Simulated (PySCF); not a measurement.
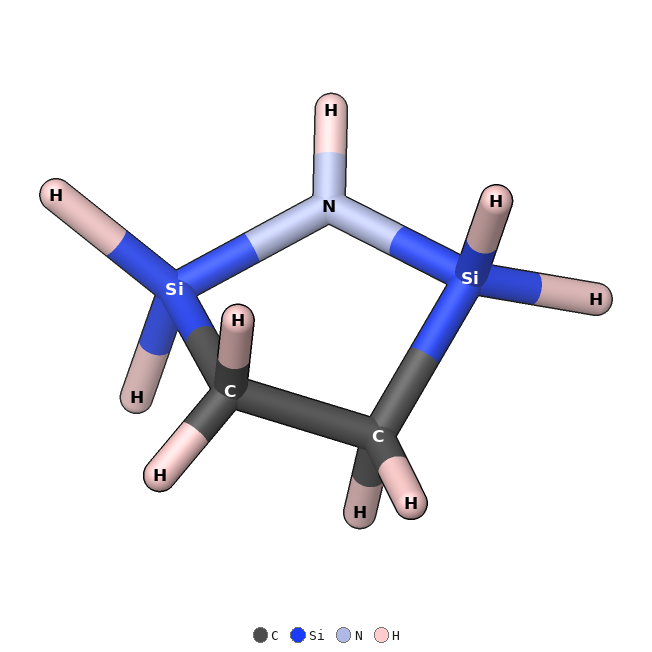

Geometry: a distorted geometry made from a computed GFN2-xTB structure, not a minimum. Method: PBE0/def2-SVPD, gas phase (PySCF 2.14.0). Excitations: vertical, linear response.

Predict the main results.

The species is C2H9NSi2 (`C1C[SiH2]N[SiH2]1`).
- dipole moment: 0.47 D
- HOMO energy (Kohn–Sham orbital): −7.11 eV
- LUMO energy (Kohn–Sham orbital): −0.06 eV
- HOMO–LUMO gap: 7.05 eV
- mean static polarisability: 84.4 bohr³
- lowest vertical singlet excitation: 5.72 eV
- its oscillator strength: 0.014

The TDDFT PBE0/def2-SVPD run behind this (14 atoms in its input) needed 18 s (wall time) on one thread (processor not recorded).
